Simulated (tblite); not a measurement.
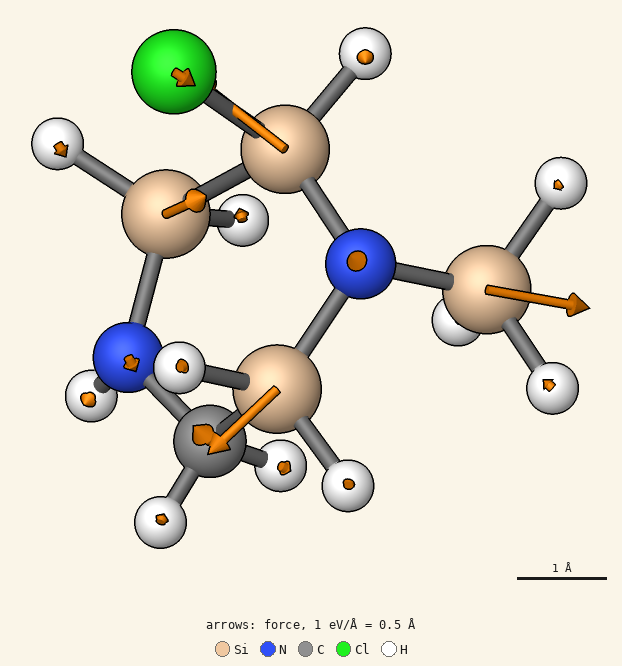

Starting geometry of CH11ClN2Si4 with the computed forces as orange arrows. A ball-and-stick model, seen from a free direction.

These are results of tblite, GFN2-xTB geometry optimisation, gas phase, not measurements. 

What follows when this structure is relaxed?

It isn't relaxed: the largest force vector, on a Si atom, is 3.02 eV/Å. The final displacements have little in common with the starting forces (cosine between the two patterns 0.04). An H atom moves most after the best rigid fit: 1.88 Å. By element the largest moves are H 1.88 Å, Cl 1.28 Å, Si 0.87 Å, N 0.70 Å, C 0.34 Å. Near-neighbour distances that change, for instance: Si–Si 2.478 → 2.291 Å, N–Si 1.687 → 1.751 Å, Cl–Si 2.063 → 2.024 Å, C–Si 1.945 → 1.907 Å. Among the angles between lasting bonds that change: Si–N–Si 110.7° → 120.5°, Si–N–Si 110.5° → 119.0°, Si–N–Si 112.1° → 120.2°. Among other motions, torsion angles change about Si–Si by about 25°. Over 153 geometry steps the energy falls by 80.0 kJ/mol.

Run time: the GFN2-xTB geometry optimisation behind this (19 atoms in its input) took 2 s of wall time on one thread of Arm Neoverse V1, with a peak memory of 0.18 GiB. The host was shared with other jobs.
